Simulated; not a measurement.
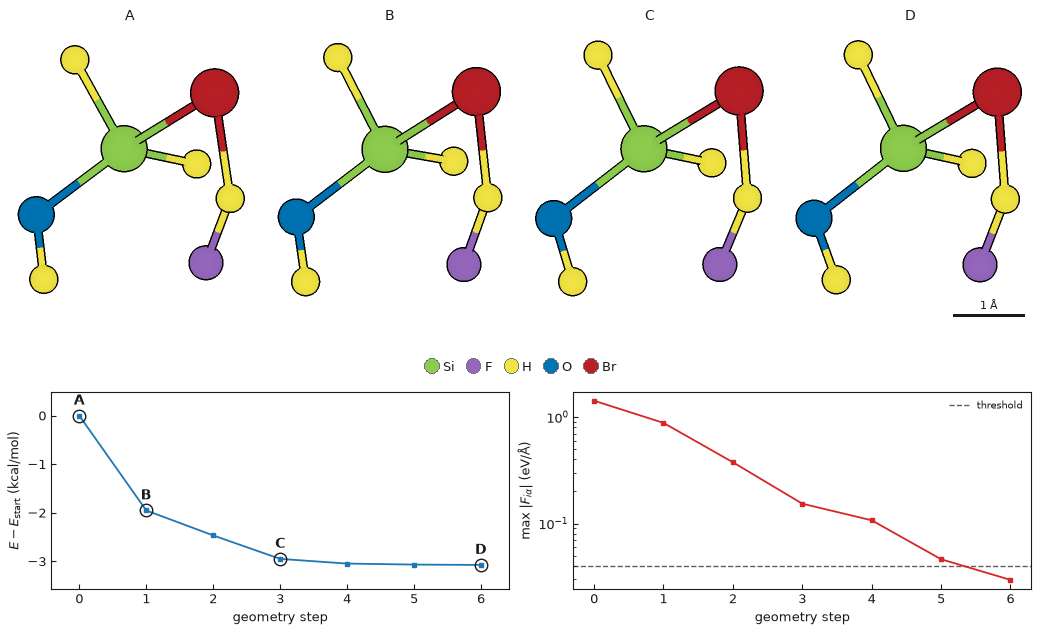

Frames of a constrained relaxation of SiH4OBrF, marked on the history of the run. The picture is a ball-and-stick view, seen at a tilt.

The reaction that was planned forms Si1–Br7, F2–H6 and breaks Si1–F2, H6–Br7 (atoms numbered from 1 in input order).

Level of theory: RKS PBE0-D4/def2-SVP. Set-up: held fixed: the distance between atoms 1 (Si) and 7 (Br), the distance between atoms 2 (F) and 6 (H), the distance between atoms 1 (Si) and 2 (F), the distance between atoms 6 (H) and 7 (Br), counting from 1; force threshold 0.04 eV/Å; at most 150 steps.

> Describe the path.

An H atom moves most after the best rigid fit: 0.18 Å. Largest moves by element: H 0.18 Å, F 0.11 Å, O 0.06 Å, Br 0.04 Å, Si 0.03 Å. Near-neighbour distances that change, for instance: O–Si 1.599 → 1.641 Å, H–Si 1.443 → 1.480 Å, H–O 0.957 → 0.968 Å. Among the angles between lasting bonds that change: Si–O–H 122.0° → 110.0°, H–Si–H 114.7° → 110.3°, H–Si–O 127.9° → 123.6°. After 6 geometry steps the energy has fallen by 3.07 kcal/mol. The largest force component left free by the constraints goes from 1.4 to 0.03 eV/Å. From step 0 to 1: an H atom moves most (0.10 Å), energy −1.95 kcal/mol. From step 1 to 3: an H atom moves most (0.10 Å), energy −1.00 kcal/mol. From step 3 to 6: an H atom moves most (0.07 Å), energy −0.12 kcal/mol.

```json
{"step": "0", "E − E(0), kcal/mol": "0.00", "largest force component, eV/Å": "1.4229"}
{"step": "1", "E − E(0), kcal/mol": "-1.95", "largest force component, eV/Å": "0.8807"}
{"step": "2", "E − E(0), kcal/mol": "-2.47", "largest force component, eV/Å": "0.3762"}
{"step": "3", "E − E(0), kcal/mol": "-2.95", "largest force component, eV/Å": "0.1537"}
{"step": "4", "E − E(0), kcal/mol": "-3.05", "largest force component, eV/Å": "0.1073"}
{"step": "5", "E − E(0), kcal/mol": "-3.07", "largest force component, eV/Å": "0.0462"}
{"step": "6", "E − E(0), kcal/mol": "-3.07", "largest force component, eV/Å": "0.0296"}
```

Cost: the PBE0-D4/def2-SVP run behind this (8 atoms in its input) took 12 s of wall time on 4 threads of Arm Neoverse V1. Command: `dft run in.yaml --threads 4 --pin off --events-out ev --progress --plain --max-ram 9574MiB`. The host was shared, so the time is rough. The program was a development build.
